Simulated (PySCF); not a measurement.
# C$_{5}$H$_{9}$ClO: what the fields show

Input file:

```
{"job": {"xc": "PBE0", "basis": "pcSseg-1", "kind": "nmr", "pop": true}, "charge": 0, "multiplicity": 1}
Cl    -0.858395     2.768971     0.141232
C     -0.368753     1.058022     0.398601
C      1.062893     0.833351    -0.052047
C      1.410559    -0.644651     0.086503
O      0.516643    -1.457971    -0.623239
C     -0.804001    -1.318207    -0.174437
C     -1.306594     0.112972    -0.329865
H     -0.446732     0.895488     1.485742
H      1.757989     1.452632     0.535712
H      1.156514     1.134294    -1.108052
H      2.414978    -0.845306    -0.313822
H      1.417918    -0.929201     1.160742
H     -1.419957    -2.011014    -0.766140
H     -0.882517    -1.629528     0.889481
H     -1.325081     0.380930    -1.398634
H     -2.333060     0.208160     0.056811
```

Launched as:

```sh
OMP_NUM_THREADS=1 python ens_run.py task.json out
```

Geometry: PBE0-D3(BJ)/def2-SVP.

All numbers below come from PySCF, PBE0/pcSseg-1, SCF density, gas phase, non-relativistic.

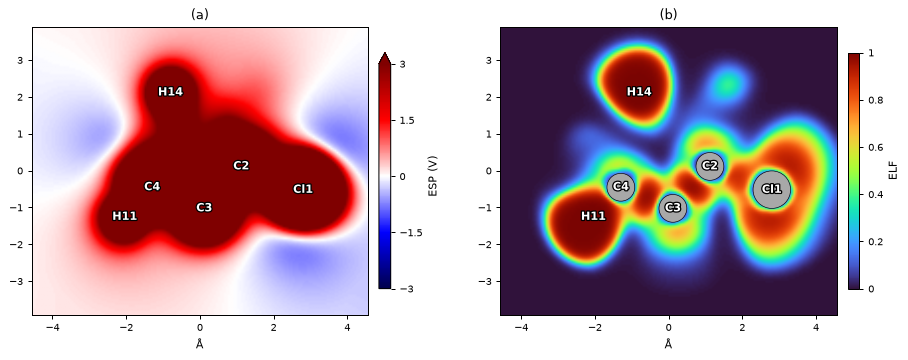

Figure 1. (a) molecular electrostatic potential; (b) ELF on the plane of atoms C2, C3 and C4. Grey discs cover the atomic cores in the ELF map.

**What does the map show?**

- The plane passes through Cl, C and H nuclei.
- C–C (1.52 Å): the ELF peaks at about 0.95 between the atoms, as expected for a covalent bond.
- C–Cl (1.80 Å): the ELF peaks at about 0.90 between the atoms; localised, covalent bonding.
- C–H (1.10 Å): the ELF climbs to about 1 towards the hydrogen, as it does in any bond to H: an ordinary covalent bond to hydrogen.
- The ELF also peaks beside Cl1, away from the bonds: lone-pair regions.
- In this plane, outside the dense part of the molecule, the potential is most negative (−0.8 V) near Cl1.

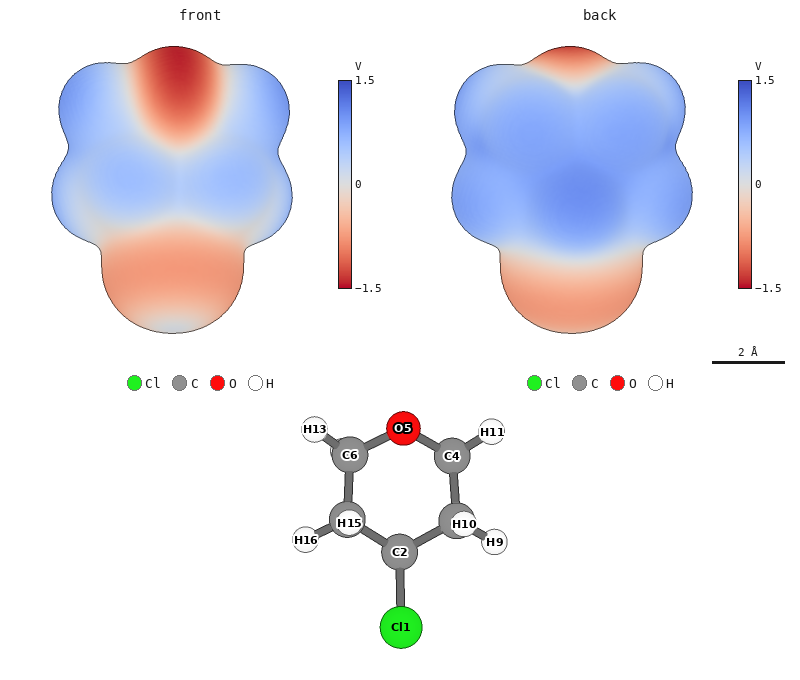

Figure 2. The molecular electrostatic potential painted on the density surface at 0.002 e/bohr³, seen from the front and from behind; red is negative and blue positive. The bare structure is drawn below in the same view.

**Which sites attract a positive test charge, and which a negative one?**

A positive charge is drawn to the negative regions and a negative charge to the positive ones. The most negative region (about −1.4 V) lies over O5, the most positive (about +1.0 V) over H8. O5 is a likely acceptor of a hydrogen bond.

**What dipole moment does the calculation give?**

Its dipole moment is 1.60 D.

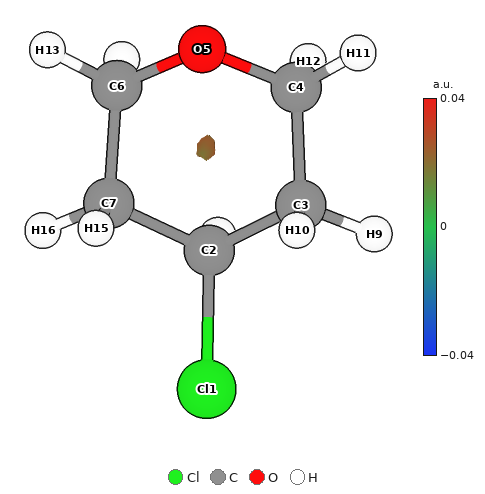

Figure 3. Non-covalent interaction (NCI) plot: the surface where the reduced density gradient is 0.4, for densities under 0.05 a.u., coloured by sign(λ₂)ρ; seen across its widest extent.

**Identify the weak interactions.**

Inside the ring or cage of C2, C3, C4, O5, C6 and C7: steric crowding (red).

Run time: the PBE0/pcSseg-1 NMR shielding run behind this (16 atoms in its input) took 33 s of wall time on one thread of Intel Xeon Platinum 8259CL, with a peak memory of 1 GiB. The host was shared with other jobs, which can slow a run.
